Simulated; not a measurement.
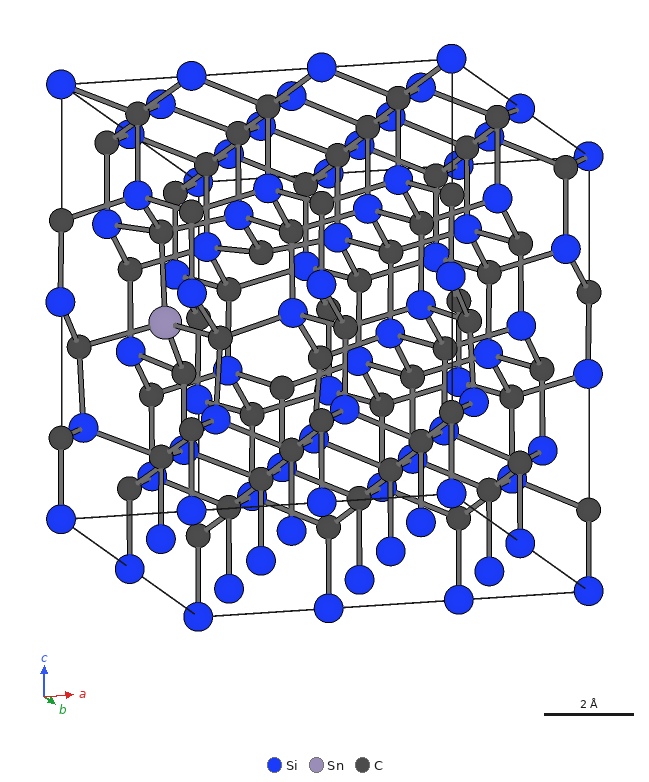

*The starting structure (ball-and-stick view of the cell of the calculation, seen at an oblique angle). An atom can appear more than once, as a periodic image.*

**Run report: SnSi46C48, nudged elastic band (part 1 of 4)**

System: SnSi46C48 (defect cell, 95 atoms in the cell).
Method: DFT, PBEsol, PAW, plane waves.

### Input
```yaml
crystal:
  lattice:
    - [9.234204, 0.000000, 0.000000]
    - [0.000000, 10.662740, 0.000000]
    - [0.000000, 0.000000, 10.075947]
  atoms:
    - { symbol: Si, position: [0.997375, 0.997771, 0.499996] }
    - { symbol: Si, position: [0.335159, 0.995743, 0.499815] }
    - { symbol: Si, position: [0.998215, 0.508496, 0.500535] }
    - { symbol: Si, position: [0.666049, 0.997521, 0.500589] }
    - { symbol: Si, position: [0.505379, 0.247305, 0.500775] }
    - { symbol: Si, position: [0.162190, 0.748856, 0.500833] }
    - { symbol: Si, position: [0.832398, 0.249400, 0.500024] }
    - { symbol: Si, position: [0.665687, 0.500244, 0.501043] }
    - { symbol: Si, position: [0.498206, 0.743484, 0.501920] }
    - { symbol: Si, position: [0.828807, 0.751009, 0.500120] }
    - { symbol: Si, position: [0.997671, 0.165659, 0.248144] }
    - { symbol: Si, position: [0.336572, 0.164865, 0.247123] }
    - { symbol: Si, position: [0.165363, 0.422158, 0.244806] }
    - { symbol: Si, position: [0.997351, 0.667707, 0.249229] }
    - { symbol: Si, position: [0.666542, 0.166527, 0.250854] }
    - { symbol: Si, position: [0.500221, 0.415854, 0.249681] }
    - { symbol: Si, position: [0.330856, 0.665213, 0.249813] }
    - { symbol: Si, position: [0.165835, 0.916080, 0.249440] }
    - { symbol: Si, position: [0.832966, 0.416801, 0.249017] }
    - { symbol: Si, position: [0.665023, 0.665871, 0.249589] }
    - { symbol: Si, position: [0.499157, 0.915120, 0.250497] }
    - { symbol: Si, position: [0.831761, 0.916276, 0.250164] }
    - { symbol: Si, position: [0.166164, 0.081703, 0.754050] }
    - { symbol: Si, position: [0.998625, 0.334646, 0.754448] }
    - { symbol: Si, position: [0.499701, 0.082340, 0.750604] }
    - { symbol: Si, position: [0.336347, 0.333228, 0.754602] }
    - { symbol: Si, position: [0.166632, 0.583654, 0.747921] }
    - { symbol: Si, position: [0.998511, 0.833365, 0.750040] }
    - { symbol: Si, position: [0.832870, 0.083340, 0.750294] }
    - { symbol: Si, position: [0.667030, 0.333075, 0.749843] }
    - { symbol: Si, position: [0.501596, 0.583450, 0.749530] }
    - { symbol: Si, position: [0.332353, 0.832575, 0.749723] }
    - { symbol: Si, position: [0.833044, 0.583991, 0.749879] }
    - { symbol: Si, position: [0.665694, 0.833369, 0.750643] }
    - { symbol: Si, position: [0.998746, 0.998914, 0.000512] }
    - { symbol: Si, position: [0.333040, 0.998560, 0.000287] }
    - { symbol: Si, position: [0.166347, 0.249787, 0.001222] }
    - { symbol: Si, position: [0.998151, 0.501365, 0.998675] }
    - { symbol: Si, position: [0.665940, 0.999885, 0.000490] }
    - { symbol: Si, position: [0.501295, 0.249343, 0.000069] }
    - { symbol: Si, position: [0.334585, 0.500582, 0.997732] }
    - { symbol: Si, position: [0.165344, 0.749638, 0.999127] }
    - { symbol: Si, position: [0.832208, 0.250056, 0.000383] }
    - { symbol: Si, position: [0.667047, 0.499974, 0.999462] }
    - { symbol: Si, position: [0.499466, 0.749935, 0.000068] }
    - { symbol: Si, position: [0.831880, 0.750021, 0.999720] }
    - { symbol: Sn, position: [0.173954, 0.259615, 0.500700] }
    - { symbol: C, position: [0.998728, 0.998841, 0.186984] }
    - { symbol: C, position: [0.333056, 0.998179, 0.186550] }
    - { symbol: C, position: [0.166994, 0.250536, 0.189971] }
    - { symbol: C, position: [0.997128, 0.502454, 0.183732] }
    - { symbol: C, position: [0.665514, 0.999791, 0.187992] }
    - { symbol: C, position: [0.501234, 0.249520, 0.185945] }
    - { symbol: C, position: [0.334950, 0.500451, 0.184912] }
    - { symbol: C, position: [0.164627, 0.749534, 0.186336] }
    - { symbol: C, position: [0.832195, 0.250088, 0.186710] }
    - { symbol: C, position: [0.666601, 0.499923, 0.186507] }
    - { symbol: C, position: [0.498612, 0.749182, 0.187264] }
    - { symbol: C, position: [0.830975, 0.750266, 0.186785] }
    - { symbol: C, position: [0.999447, 0.000129, 0.687681] }
    - { symbol: C, position: [0.332492, 0.999509, 0.687607] }
    - { symbol: C, position: [0.167074, 0.250379, 0.707660] }
    - { symbol: C, position: [0.999588, 0.500404, 0.687300] }
    - { symbol: C, position: [0.666147, 0.999484, 0.687684] }
    - { symbol: C, position: [0.500427, 0.248704, 0.688269] }
    - { symbol: C, position: [0.335372, 0.499836, 0.706140] }
    - { symbol: C, position: [0.164912, 0.750216, 0.687416] }
    - { symbol: C, position: [0.834160, 0.250114, 0.687643] }
    - { symbol: C, position: [0.667752, 0.499669, 0.687639] }
    - { symbol: C, position: [0.499569, 0.749609, 0.688167] }
    - { symbol: C, position: [0.831687, 0.750323, 0.687324] }
    - { symbol: C, position: [0.988528, 0.160082, 0.433218] }
    - { symbol: C, position: [0.351210, 0.157074, 0.431723] }
    - { symbol: C, position: [0.158398, 0.440209, 0.425365] }
    - { symbol: C, position: [0.993961, 0.671973, 0.437263] }
    - { symbol: C, position: [0.669680, 0.163868, 0.438773] }
    - { symbol: C, position: [0.519945, 0.406129, 0.432172] }
    - { symbol: C, position: [0.327504, 0.674964, 0.434461] }
    - { symbol: C, position: [0.165901, 0.916674, 0.437541] }
    - { symbol: C, position: [0.835747, 0.416562, 0.436961] }
    - { symbol: C, position: [0.664980, 0.664833, 0.437644] }
    - { symbol: C, position: [0.499924, 0.911456, 0.438465] }
    - { symbol: C, position: [0.831109, 0.915161, 0.438004] }
    - { symbol: C, position: [0.165930, 0.081664, 0.941203] }
    - { symbol: C, position: [0.998427, 0.334153, 0.941151] }
    - { symbol: C, position: [0.499398, 0.082575, 0.938146] }
    - { symbol: C, position: [0.334948, 0.332927, 0.942861] }
    - { symbol: C, position: [0.165982, 0.583154, 0.937437] }
    - { symbol: C, position: [0.998556, 0.832892, 0.937591] }
    - { symbol: C, position: [0.832703, 0.083288, 0.938311] }
    - { symbol: C, position: [0.666652, 0.333370, 0.937258] }
    - { symbol: C, position: [0.501743, 0.583806, 0.938766] }
    - { symbol: C, position: [0.332498, 0.832388, 0.937477] }
    - { symbol: C, position: [0.832449, 0.584086, 0.936606] }
    - { symbol: C, position: [0.665647, 0.833637, 0.938230] }
  symmetry: { detect: false }
kpoints:
  mp_grid: { grid: [1, 1, 1], shift: [0.25, 0.25, 0.25] }
hamiltonian:
  xc: pbesol
scf:
  occupations: { method: fermi_dirac, width: 0.01 }
neb:
  images: 5
  f_tol: 0.06
  max_iterations: 90
  relax_end_points: true
  final_atoms:
    - { symbol: Si, position: [0.997375, 0.997771, 0.499996] }
    - { symbol: Si, position: [0.335159, 0.995743, 0.499815] }
    - { symbol: Si, position: [0.998215, 0.508496, 0.500535] }
    - { symbol: Si, position: [0.666049, 0.997521, 0.500589] }
    - { symbol: Si, position: [0.505379, 0.247305, 0.500775] }
    - { symbol: Si, position: [0.162190, 0.748856, 0.500833] }
    - { symbol: Si, position: [0.832398, 0.249400, 0.500024] }
    - { symbol: Si, position: [0.665687, 0.500244, 0.501043] }
    - { symbol: Si, position: [0.498206, 0.743484, 0.501920] }
    - { symbol: Si, position: [0.828807, 0.751009, 0.500120] }
    - { symbol: Si, position: [0.997671, 0.165659, 0.248144] }
    - { symbol: Si, position: [0.336572, 0.164865, 0.247123] }
    - { symbol: Si, position: [0.165363, 0.422158, 0.244806] }
    - { symbol: Si, position: [0.997351, 0.667707, 0.249229] }
    - { symbol: Si, position: [0.666542, 0.166527, 0.250854] }
    - { symbol: Si, position: [0.500221, 0.415854, 0.249681] }
    - { symbol: Si, position: [0.330856, 0.665213, 0.249813] }
    - { symbol: Si, position: [0.165835, 0.916080, 0.249440] }
    - { symbol: Si, position: [0.832966, 0.416801, 0.249017] }
    - { symbol: Si, position: [0.665023, 0.665871, 0.249589] }
    - { symbol: Si, position: [0.499157, 0.915120, 0.250497] }
    - { symbol: Si, position: [0.831761, 0.916276, 0.250164] }
    - { symbol: Si, position: [0.166164, 0.081703, 0.754050] }
    - { symbol: Si, position: [0.998625, 0.334646, 0.754448] }
    - { symbol: Si, position: [0.499701, 0.082340, 0.750604] }
    - { symbol: Si, position: [0.336347, 0.333228, 0.754602] }
    - { symbol: Si, position: [0.166632, 0.583654, 0.747921] }
    - { symbol: Si, position: [0.998511, 0.833365, 0.750040] }
    - { symbol: Si, position: [0.832870, 0.083340, 0.750294] }
    - { symbol: Si, position: [0.667030, 0.333075, 0.749843] }
    - { symbol: Si, position: [0.501596, 0.583450, 0.749530] }
    - { symbol: Si, position: [0.332353, 0.832575, 0.749723] }
    - { symbol: Si, position: [0.833044, 0.583991, 0.749879] }
    - { symbol: Si, position: [0.665694, 0.833369, 0.750643] }
    - { symbol: Si, position: [0.998746, 0.998914, 0.000512] }
    - { symbol: Si, position: [0.333040, 0.998560, 0.000287] }
    - { symbol: Si, position: [0.166347, 0.249787, 0.001222] }
    - { symbol: Si, position: [0.998151, 0.501365, 0.998675] }
    - { symbol: Si, position: [0.665940, 0.999885, 0.000490] }
    - { symbol: Si, position: [0.501295, 0.249343, 0.000069] }
    - { symbol: Si, position: [0.334585, 0.500582, 0.997732] }
    - { symbol: Si, position: [0.165344, 0.749638, 0.999127] }
    - { symbol: Si, position: [0.832208, 0.250056, 0.000383] }
    - { symbol: Si, position: [0.667047, 0.499974, 0.999462] }
    - { symbol: Si, position: [0.499466, 0.749935, 0.000068] }
    - { symbol: Si, position: [0.831880, 0.750021, 0.999720] }
    - { symbol: Sn, position: [0.333330, 0.500000, 0.499840] }
    - { symbol: C, position: [0.998728, 0.998841, 0.186984] }
    - { symbol: C, position: [0.333056, 0.998179, 0.186550] }
    - { symbol: C, position: [0.166994, 0.250536, 0.189971] }
    - { symbol: C, position: [0.997128, 0.502454, 0.183732] }
    - { symbol: C, position: [0.665514, 0.999791, 0.187992] }
    - { symbol: C, position: [0.501234, 0.249520, 0.185945] }
    - { symbol: C, position: [0.334950, 0.500451, 0.184912] }
    - { symbol: C, position: [0.164627, 0.749534, 0.186336] }
    - { symbol: C, position: [0.832195, 0.250088, 0.186710] }
    - { symbol: C, position: [0.666601, 0.499923, 0.186507] }
    - { symbol: C, position: [0.498612, 0.749182, 0.187264] }
    - { symbol: C, position: [0.830975, 0.750266, 0.186785] }
    - { symbol: C, position: [0.999447, 0.000129, 0.687681] }
    - { symbol: C, position: [0.332492, 0.999509, 0.687607] }
    - { symbol: C, position: [0.167074, 0.250379, 0.707660] }
    - { symbol: C, position: [0.999588, 0.500404, 0.687300] }
    - { symbol: C, position: [0.666147, 0.999484, 0.687684] }
    - { symbol: C, position: [0.500427, 0.248704, 0.688269] }
    - { symbol: C, position: [0.335372, 0.499836, 0.706140] }
    - { symbol: C, position: [0.164912, 0.750216, 0.687416] }
    - { symbol: C, position: [0.834160, 0.250114, 0.687643] }
    - { symbol: C, position: [0.667752, 0.499669, 0.687639] }
    - { symbol: C, position: [0.499569, 0.749609, 0.688167] }
    - { symbol: C, position: [0.831687, 0.750323, 0.687324] }
    - { symbol: C, position: [0.988528, 0.160082, 0.433218] }
    - { symbol: C, position: [0.351210, 0.157074, 0.431723] }
    - { symbol: C, position: [0.158398, 0.440209, 0.425365] }
    - { symbol: C, position: [0.993961, 0.671973, 0.437263] }
    - { symbol: C, position: [0.669680, 0.163868, 0.438773] }
    - { symbol: C, position: [0.519945, 0.406129, 0.432172] }
    - { symbol: C, position: [0.327504, 0.674964, 0.434461] }
    - { symbol: C, position: [0.165901, 0.916674, 0.437541] }
    - { symbol: C, position: [0.835747, 0.416562, 0.436961] }
    - { symbol: C, position: [0.664980, 0.664833, 0.437644] }
    - { symbol: C, position: [0.499924, 0.911456, 0.438465] }
    - { symbol: C, position: [0.831109, 0.915161, 0.438004] }
    - { symbol: C, position: [0.165930, 0.081664, 0.941203] }
    - { symbol: C, position: [0.998427, 0.334153, 0.941151] }
    - { symbol: C, position: [0.499398, 0.082575, 0.938146] }
    - { symbol: C, position: [0.334948, 0.332927, 0.942861] }
    - { symbol: C, position: [0.165982, 0.583154, 0.937437] }
    - { symbol: C, position: [0.998556, 0.832892, 0.937591] }
    - { symbol: C, position: [0.832703, 0.083288, 0.938311] }
    - { symbol: C, position: [0.666652, 0.333370, 0.937258] }
    - { symbol: C, position: [0.501743, 0.583806, 0.938766] }
    - { symbol: C, position: [0.332498, 0.832388, 0.937477] }
    - { symbol: C, position: [0.832449, 0.584086, 0.936606] }
    - { symbol: C, position: [0.665647, 0.833637, 0.938230] }
```

Launched with:
```bash
dft run in.yaml --threads 4 --pin off --max-ram 61750MiB --runs-dir r --events-out ev --progress --plain --backend cuda --devices 0, --max-vram 37GiB
```

### Log
```
Pseudopotentials: kind: paw
Functional definition: PBEsol
  exchange = pbesol_x
  correlation = pbesol_c
parallel-image band execution: 3 concurrent image workers
NEB image 0
Crystal: 95 atoms, lattice volume = 992.097 Å³
Basis set: ecut = 420 eV, 19405 PW (Γ), exchange–correlation on 128×144×144 points (8 copies of the dense FFT grid, shifted against one another)
Bands: 290, of which v1, the nominal top of the filled ones, is band 195 counted from 1 (194 counted from 0)
Symmetry: 1 space group operations
k-points: 1
Non-local potential: Si, projectors of the file, l = 0: 2, l = 1: 2, l = 2: 2
Non-local potential: Sn, projectors of the file, l = 0: 2, l = 1: 2, l = 2: 2, l = 3: 2
Non-local potential: C, projectors of the file, l = 0: 2, l = 1: 2, l = 2: 1
PAW form: soft (Blöchl's): semilocal exchange-correlation on the pseudo side does not see the compensation charge
PAW frozen core: Si, regenerated for the run's functional, and the local potential with it (the file was generated under x = pbe(κ = 0.804, μ = 0.2195149727645171), c = pbe(β = 0.06672455060314922))
PAW frozen core: Sn, regenerated for the run's functional, and the local potential with it (the file was generated under x = pbe(κ = 0.804, μ = 0.2195149727645171), c = pbe(β = 0.06672455060314922))
PAW frozen core: C, regenerated for the run's functional, and the local potential with it (the file was generated under x = pbe(κ = 0.804, μ = 0.2195149727645171), c = pbe(β = 0.06672455060314922))
PAW one-centre angular grid: Si, 110 points (default); XC on 64 Gauss nodes
PAW one-centre angular grid: Sn, 590 points (default); XC on 64 Gauss nodes
PAW one-centre angular grid: C, 110 points (default); XC on 64 Gauss nodes
Initial density: superposition of atomic densities (neutral atoms: chi_scale 0, normalization atom), corrected by the library's trained network
Initial wavefunctions: pseudopotential atomic-orbital guess
Functional: x = pbesol(κ = 0.804, μ = 0.12345679012345678), c = pbesol(β = 0.046)
SCF iter   1: F=—  HF=-46394.384874 eV  |F-HF|=—  |Δ(HF+E_count)|=         —  Δρ=1.18e-2  dr2=3.48e0  ethr=1.77e-3  ⟨swp⟩=6.0  Hψ=1328  notcnv=0  defer=56
preconditioner: auto → Resta (q_TF=auto, 2.335 Å⁻¹)  ε∞=4.7  [insulator: Δε(μ)=0.199 eV  Ē_g=12.087 eV  σ=0.010 eV  W_gap=1.00  n_scr=218 (ndim 8)  ℏωp=23.3 eV  f_vac=0.000  D(μ)=0.02/eV (n_scr^D=0)  ε∞_Penn≈4.7]
SCF iter   2: F=—  HF=-46393.763337 eV  |F-HF|=—  |Δ(HF+E_count)|=   6.22e-1  Δρ=4.77e-3  dr2=6.48e-1  ethr=8.91e-4  ⟨swp⟩=2.0  Hψ=340  notcnv=0  defer=83
SCF iter   3: F=—  HF=-46393.617982 eV  |F-HF|=—  |Δ(HF+E_count)|=   1.45e-1  Δρ=1.62e-3  dr2=5.10e-2  ethr=1.66e-4  ⟨swp⟩=3.0  Hψ=296  notcnv=0  defer=87
SCF iter   4: F=—  HF=-46393.614744 eV  |F-HF|=—  |Δ(HF+E_count)|=   3.24e-3  Δρ=1.07e-3  dr2=1.89e-2  ethr=1.31e-5  ⟨swp⟩=2.0  Hψ=341  notcnv=0  defer=87
SCF iter   5: F=—  HF=-46393.612350 eV  |F-HF|=—  |Δ(HF+E_count)|=   2.39e-3  Δρ=2.27e-4  dr2=1.19e-3  ethr=4.84e-6  ⟨swp⟩=2.0  Hψ=204  notcnv=0  defer=87
SCF iter   6: F=—  HF=-46393.611162 eV  |F-HF|=—  |Δ(HF+E_count)|=   1.19e-3  Δρ=7.97e-5  dr2=1.42e-4  ethr=3.06e-7  ⟨swp⟩=2.0  Hψ=212  notcnv=0  defer=87
SCF iter   7: F=—  HF=-46393.613559 eV  |F-HF|=—  |Δ(HF+E_count)|=   2.40e-3  Δρ=3.01e-5  dr2=2.46e-5  ethr=3.63e-8  ⟨swp⟩=2.0  Hψ=217  notcnv=0  defer=87
SCF iter   8: F=—  HF=-46393.615138 eV  |F-HF|=—  |Δ(HF+E_count)|=   1.58e-3  Δρ=1.10e-5  dr2=3.03e-6  ethr=6.32e-9  ⟨swp⟩=3.0  Hψ=383  notcnv=0  defer=87
SCF iter   9: F=—  HF=-46393.615137 eV  |F-HF|=—  |Δ(HF+E_count)|=   1.36e-7  Δρ=2.97e-6  dr2=2.24e-7  ethr=7.77e-10  ⟨swp⟩=2.0  Hψ=204  notcnv=0  defer=87
SCF iter  10: F=-46393.615137 eV  HF=-46393.615137 eV  |F-HF|=1.95e-8  |Δ(HF+E_count)|=   1.63e-8  Δρ=1.03e-6  dr2=2.31e-8  ethr=2.56e-11  ⟨swp⟩=4.0  Hψ=682  notcnv=0
SCF 1 converged in 10 iterations: F = -46393.615137 eV  dr2 = 2.31e-8
  greatest PAW one-centre occupation: 0.992 electrons in one spin orbital (limit 2), on the Sn atom at site 46 (counted from 0), in its partial waves of l = 2
NSCF: frozen V_eff on 1 k-points
NEB image 6
```

The PBEsol path search behind this (95 atoms in its input) took 5.3 min on one NVIDIA H100 GPU, with 4 threads of AMD EPYC 7R13. The host was shared with other jobs. The program was a development build.
